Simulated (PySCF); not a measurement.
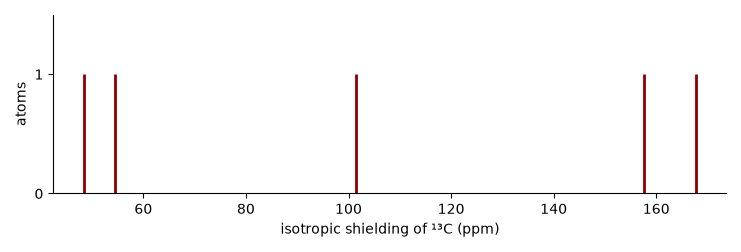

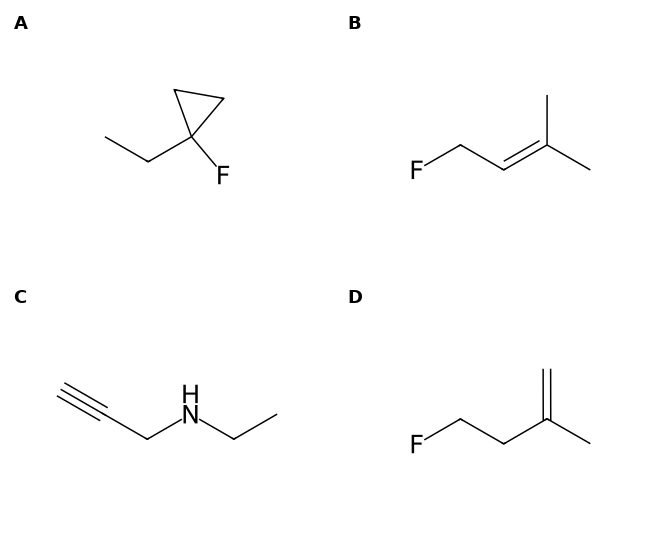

The sticks are computed shieldings of one of the molecules, for one fixed geometry (GFN2-xTB) with near-equal lines merged to their mean. Low shielding means a high chemical shift. Method: GIAO PBE0/pcSseg-1 NMR shielding, non-relativistic, gas phase (PySCF 2.14.0).

Match the spectrum to a structure.

B, `CC(C)=CCF`. Its 5 C atoms give lines at 48.4, 54.4, 101.4, 157.6, 167.7 ppm.

Timing: 4 timed runs behind this (PBE0/pcSseg-1 NMR shielding; inputs of 15 atoms) took 11 to 22 s of wall time each, on one thread (processor not recorded).
